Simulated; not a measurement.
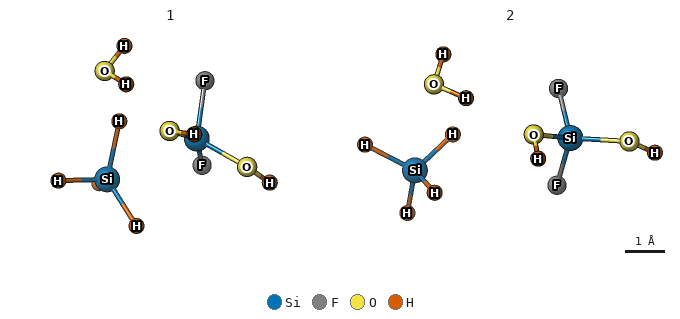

Two geometries of Si₂H₈O₃F₂ (started from a transition state, displaced along its imaginary mode), drawn at one scale. One is the start of a relaxation, the other its converged end. Style: ball-and-stick. Shown at a tilt.

Level of theory: RKS PBE0-D4/def2-TZVP. Settings: force threshold 0.005 eV/Å; at most 200 steps.

Q: Which geometry has the lower energy?

A: Structure 2 is the relaxed one. An H atom moves most after the best rigid fit: 1.55 Å. Largest moves by element: H 1.55 Å, O 1.29 Å, F 1.03 Å, Si 0.94 Å. Among the contacts that change: Si–Si 2.669 → 4.336 Å, H–Si 2.089 → 3.585 Å, H–Si 1.614 → 1.484 Å, F–Si 1.658 → 1.578 Å. Bond angles that change, for instance: F–Si–O 153.8° → 112.5°, H–Si–H 92.8° → 111.0°, O–Si–O 92.2° → 109.7°. Among other motions, groups turn about O–Si by about 65°. After 45 accepted moves (49 points after the start) the energy has fallen by 196.0 kJ/mol. Largest force component: 1.7 eV/Å at the start, 0.0014 eV/Å at the end. The line search rejected the trial steps at points 12, 21, 25, 28 of the run, counted from 0.

A run of the PBE0-D4/def2-TZVP calculation behind this (15 atoms in its input) took 2.8 min on one NVIDIA H100 GPU, with 4 threads of AMD EPYC 7R13. The host and GPU were shared with other jobs. The program was a development build.
